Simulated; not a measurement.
# C2H3ClSe: rigid scan of one bond length from a Python script

How does the energy of C2H3ClSe change as one bond is stretched? A script is to give a rigid scan of one bond length; the system is C2H3ClSe.

Program: an electronic-structure code, driven from Python. Level of theory: Hartree-Fock/def2-SVP. These are calculated values, not measurements.

### 1 The structure

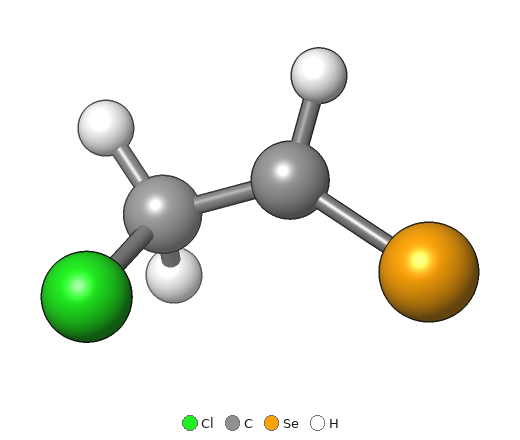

The starting structure, viewed from a chosen angle; chlorine green, carbon grey, selenium orange, hydrogen white.

The script reads c2h3clse.xyz:

```xyz
7

Cl   -1.89970    0.14800    0.52490
C    -0.25290    0.62210    0.21580
C     0.48290   -0.59770   -0.16850
Se    0.35860   -1.75820   -1.56970
H    -0.19330    1.35160   -0.63130
H     0.18120    1.09230    1.13350
H     1.38430   -0.92600    0.44970
```

### 2 Script

scan.py reads:

```python
"""Stretching a bond of C2H3ClSe, the rest held rigid."""

import dft as az
import numpy as np

mol = az.Crystal.molecule_from_extxyz("c2h3clse.xyz")

symbols = [site.symbol for site in mol.cartesian_sites]
start = np.array([site.position_ang for site in mol.cartesian_sites])
axis = (start[4] - start[1]) / np.linalg.norm(start[4] - start[1])
moving = [4]
lengths, energies = [0.985, 1.03, 1.075, 1.12, 1.164, 1.209, 1.254, 1.321], []
for length in lengths:
    xyz = start.copy()
    xyz[moving] += (length - np.linalg.norm(start[4] - start[1])) * axis
    point = az.Crystal.molecule()
    for symbol, place in zip(symbols, xyz):
        point = point.atom(symbol, place.tolist())
    base = (
        point.calculation()
        .basis(gaussian="def2-SVP")
        .functional("hf")
        .accuracy("medium")
    )
    report = base.run(threads=1, pin="off").report
    energies.append(report["free_energy_ev"])
    print(f"r = {length:6.3f} A  E = {energies[-1]:.5f} eV  <S^2> = {abs(report['mean_field']['state']['spin_squared']):.3f}")

# quartic fit about the minimum
fit = np.polynomial.Polynomial.fit(lengths, np.array(energies) - min(energies), 4).convert()
roots = [r.real for r in fit.deriv().roots() if abs(r.imag) < 1e-9 and fit.deriv(2)(r.real) > 0]
r_e = min(roots, key=lambda r: abs(r - lengths[int(np.argmin(energies))]))
print(f"minimum of the fit at {r_e:.4f} A, force constant {fit.deriv(2)(r_e):.2f} eV/A^2")
```

### 3 Running it

Launch:

```
$ python scan.py
```

Output:

```text
r =  0.985 A  E = -79899.52139 eV  <S^2> = 0.000
r =  1.030 A  E = -79899.69187 eV  <S^2> = 0.000
r =  1.075 A  E = -79899.75860 eV  <S^2> = 0.000
r =  1.120 A  E = -79899.74465 eV  <S^2> = 0.000
r =  1.164 A  E = -79899.67064 eV  <S^2> = 0.000
r =  1.209 A  E = -79899.54754 eV  <S^2> = 0.000
r =  1.254 A  E = -79899.38803 eV  <S^2> = 0.000
r =  1.321 A  E = -79899.10245 eV  <S^2> = 0.000
minimum of the fit at 1.0884 A, force constant 37.03 eV/A^2
```

It took 11 s on 1 thread of Arm Neoverse V1, shared host; peak memory 0.24 GiB.

### 4 The engine's runs

One row for each of the 8 runs:

```csv
run,distance (Å),energy from run 3 (eV),SCF cycles,CPU time (s)
1,0.98,0.2372,12,1.3
2,1.03,0.0667,11,1.2
3,1.07,0.0000,11,1.2
4,1.12,0.0139,11,1.2
5,1.16,0.0880,11,1.3
6,1.21,0.2111,11,1.2
7,1.25,0.3706,11,1.3
8,1.32,0.6562,11,1.3
```

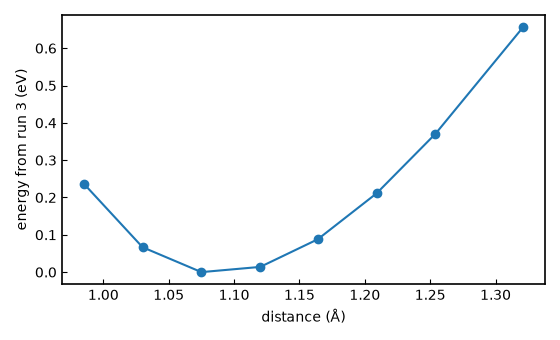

Energy against distance; lines join the points.

### 5 Results

```
                        quantity     value
bond length at the fit's minimum  1.0884 Å
                   runs compared         8
                 range of energy  0.656 eV
      lowest point, distance (Å)      1.07
```

The curve has its lowest point inside the range, at 1.07. The ends stand 0.237 and 0.656 eV above it. The distance scanned is the script's pair 1, 4. Reading the output:
- The rest of the molecule is held rigid at a force-field or estimated start geometry, and the basis set is modest; single-reference methods fail as a bond breaks.
- The orbitals are restricted, so S² is zero by construction.
